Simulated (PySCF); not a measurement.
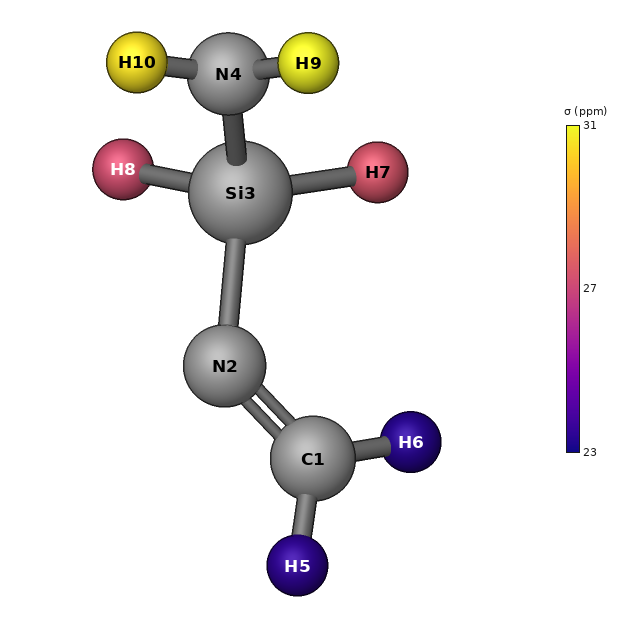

Atoms are coloured by their isotropic NMR shieldings (H only, the others grey). Computed geometry: PBE0-D3(BJ)/def2-SVP optimisation. No frequency run is at hand to confirm it as a minimum. Method: GIAO WP04/pcSseg-2 NMR shielding, non-relativistic, gas phase (PySCF 2.14.0).

List the isotropic NMR shieldings of the H atoms.

```tsv
atom	σ (ppm)
H5	23.49
H6	23.36
H7	27.47
H8	27.28
H9	30.88
H10	30.57
```

Timing: the WP04/pcSseg-2 NMR shielding run behind this (10 atoms in its input) needed 23 s of wall time on one thread of Arm Neoverse V2, with a peak memory of 0.9 GiB. The host was shared, so the time is rough.
